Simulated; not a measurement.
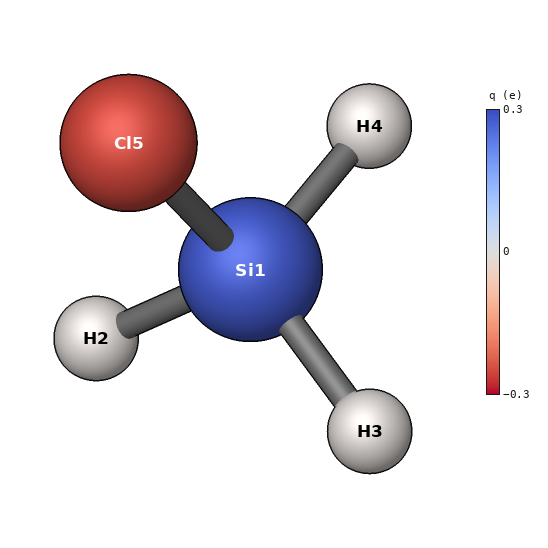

Atoms are coloured by their Mulliken charges. The geometry was computed by an optimisation with PBE0-D4/def2-TZVP. Level of theory: RKS PBE0-D4/def2-TZVP.

List the Mulliken charges.

| atom | value (e) |
| --- | --- |
| Si1 | 0.28 |
| H2 | −0.01 |
| H3 | −0.01 |
| H4 | −0.01 |
| Cl5 | −0.25 |

Mulliken values depend strongly on the basis set and can even reverse the polarity of a bond.

Time and hardware: the PBE0-D4/def2-TZVP relaxation behind this (5 atoms in its input) took 3.7 s of wall time on 2 threads of Arm Neoverse V2. The host was shared, so the time is rough. The program was a development build.
